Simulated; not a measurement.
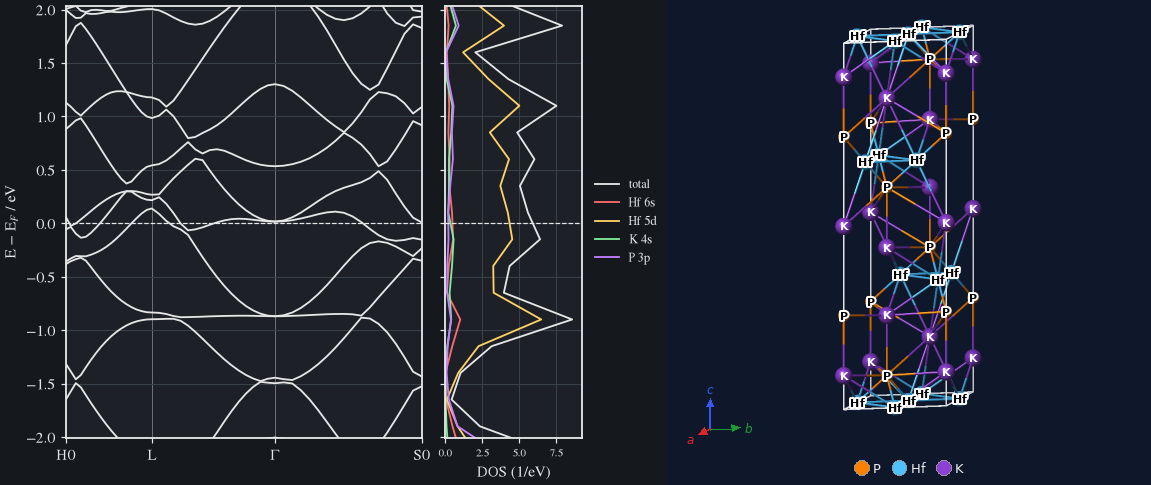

Band structure and density of states, beside the structure. Energies are counted from the Fermi level. The partial curves are projected on Löwdin-orthogonalised atomic shells.

The material is K₃Hf₃P₂, space group R-3m (No. 166), 8 atoms in the cell, a structure borrowed from another compound.

DFT with r2SCAN, PAW plane waves, no spin polarisation, 7×7×5 k mesh, 500 eV cutoff.

Q: Is there a gap at the Fermi level?

A: A metal: bands cross the Fermi level along this path.

Q: On which lines of the path do bands cross the Fermi level?

A: Bands cross the Fermi level on every line of the path.

Q: What is the density of states at the Fermi level?

A: The density of states at the Fermi level is about 6 per eV and cell (mean within 0.25 eV), or 0.75 per atom.

Q: What carries the states at the Fermi level?

A: By projected weight, the states within 0.3 eV of the Fermi level are Hf 5d (80 %).

The structure was built from a prototype or by substitution, so it need not be a known phase. The atoms aren't at rest in this cell (largest force 6.4 eV/Å), so the relaxed material can differ. The cell is at 17 GPa in this functional. Spin-orbit coupling is left out, which matters for Hf.

Time and hardware: the run behind this (8 atoms in its input) took 2.1 min (wall time) on one thread (processor not recorded). The program was a development build.
